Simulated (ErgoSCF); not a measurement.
# SiH2 (SMILES [H][Si][H]): a first try and a second

Wanted: the energy of SiH2, OLYP/6-31+G.

Program for the calculation: ErgoSCF 3.8.

6 further runs of the same task are left out: 6 set aside as unsound or not needed.

## 1. Starting point

The species is SiH2 (3 atoms), meant as a singlet with charge 0. As SMILES, `[H][Si][H]`. The shape is that of a GFN2-xTB optimisation.

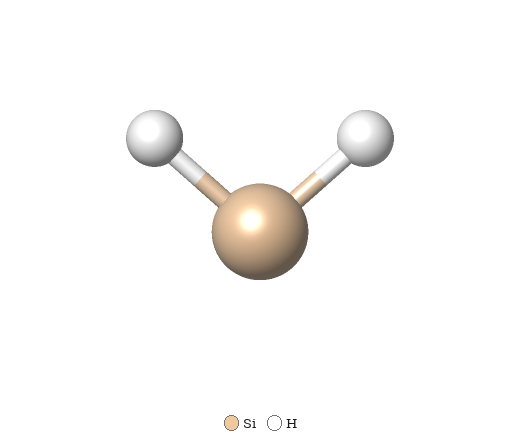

The structure, seen from a chosen angle (silicon light orange, hydrogen white).

## 2. First attempt

The input, ergo.in:

```
set_nthreads(1)
molecule_inline Angstrom
Si 0.005220 -0.008160 -0.655700
H  1.110230 -0.020010 0.337410
H  -1.115450 0.028170 0.318290
EOF
XC.type = "Turbo"
scf.convergence_threshold = 1e-06
basis = "63-1+G"
tmpdir = "."
scf.max_number_of_iterations = 76
scf.output_mulliken_pop = 1
scf.use_diagonalization = 1
run "OLYP"
```

Launch:

```console
$ ergo ergo.in
```

Log:

```text
INMA ERGO version 3.8
INMA reading input from file ergo.in
INMA Si (charge=14.0) 0.009864 -0.015420 -1.239093
INMA H (charge=1.0) 2.098031 -0.037813 0.637612
INMA H (charge=1.0) -2.107895 0.053234 0.601481
INMA  type := Turbo
INMA  convergence_threshold := 1e-06
INMA  basis := 63-1+G
INMA Basis really set to 63-1+G
INMA  max_number_of_iterations := 76
INMA  output_mulliken_pop := 1
INMA  use_diagonalization := 1
INMA running OLYP
ERIN error opening file '63-1+G'
ERIN error in read_basisset_file for standard basis set.
ERMA error in basisInfo->add_basisfuncs_for_molecule for main basis set, Basis='63-1+G'
```

Standard output:

```text
Inline main molecule with 3 atoms.
line 14: RUN failed
line 14: Aborted.
```

Wall time 0.69 s (1 thread of Intel Xeon at 2.50GHz (Skylake/Cascade Lake), shared host).

## 3. Diagnosis

The input was rejected.

The log says `ERMA error in basisInfo->add_basisfuncs_for_molecule for main basis set, Basis='63-1+G'`. Cause: the input names a basis that the program doesn't know. To mend it: basis set 6-31+G in place of 63-1+G.

## 4. Try two

The input, run.inp:

```
set_nthreads(1)
molecule_inline Angstrom
Si     0.005220    -0.008160    -0.655700
H      1.110230    -0.020010     0.337410
H     -1.115450     0.028170     0.318290
EOF
scf.output_mulliken_pop = 1
XC.type = "Turbo"
scf.max_number_of_iterations = 80
scf.use_diagonalization = 1
scf.convergence_threshold = 1e-06
tmpdir = "."
charge = 0
basis = "6-31+G"
run "OLYP"
```

Launch:

```console
$ ergo run.inp
```

Log:

```text
[...]
INDF Weighted mixed functional:
[...]
INSC Energy   1 =       -161.98166918232
[...]
INDE E_LUMO =         -0.14637479708
[...]
INSC Energy  12 =       -290.56620957319  ( diff     -0.000000000009209 )
[...]
RESC CONVERGED after  12 iterations.
RESC FINAL ENERGY:       -290.56620957319
[...]
INSC SCF: dipole_moment_x [atomic units] =      -0.00350826
INSC SCF: dipole_moment_y [atomic units] =       0.00474760
INSC SCF: dipole_moment_z [atomic units] =       0.38062011
[...]
```

It took 2.2 s on 1 thread of Intel Xeon at 2.50GHz (Skylake/Cascade Lake), shared host.

## 5. Outcome

At OLYP/6-31+G:

```
     quantity          value
 total energy  -290.56621 Eh
dipole moment         0.97 D
```

What this shows: Mulliken charges run from -0.14 on H2 to +0.28 on Si1; in a basis this large or diffuse they mean little.
